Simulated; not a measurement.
# Electron bands of 2H-WS₂ 6 layers, 2H (AA') in an electric field

2H-WS₂ 6 layers, 2H (AA'), a = 3.155 Å in the plane. Computed with PBE (a plane-wave cutoff of 420 eV and 18 × 18 × 1 k-points). The field stands at right angles to the layer. Each panel has its zero at its own valence-band top.

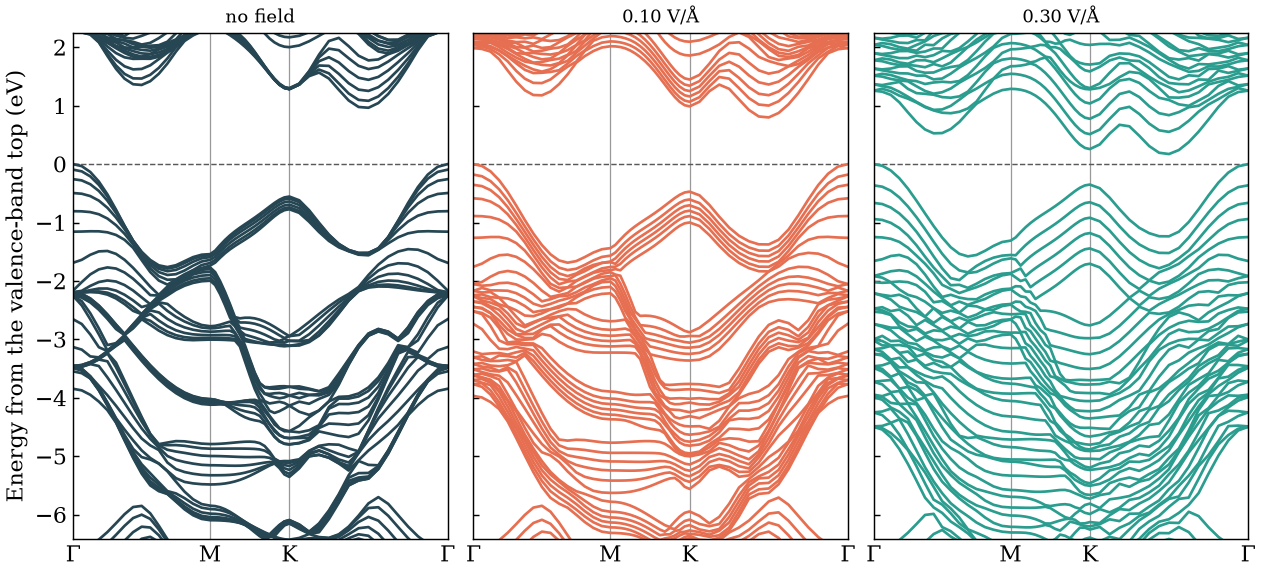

| field | gap on the path (eV) | smallest vertical gap (eV) | valence top | conduction bottom |
| --- | --- | --- | --- | --- |
| no field | 0.97 | 1.84 | Γ | between K and Γ (about 50 % of the way from K) |
| 0.10 V/Å | 0.80 | 1.46 | Γ | between K and Γ (about 50 % of the way from K) |
| 0.30 V/Å | 0.17 | 0.61 | Γ | between K and Γ (about 50 % of the way from K) |

The gap on this path is largest with no field, 0.97 eV, and smallest with 0.30 V/Å, 0.17 eV. PBE as a rule gives too small a gap, so the measured one is probably larger. Spin–orbit coupling is left out.

What the underlying runs cost (PBE-D3(BJ), WS2, 18 atoms, k-mesh 18×18×1, cutoff 420 eV), all on 4 threads of Arm Neoverse V1, shared host:

| run | runs | wall time |
| --- | --- | --- |
| SCF, bands and DOS | 1 | 2.4 min |
| SCF and bands | 2 | 2.5 to 2.6 min each |
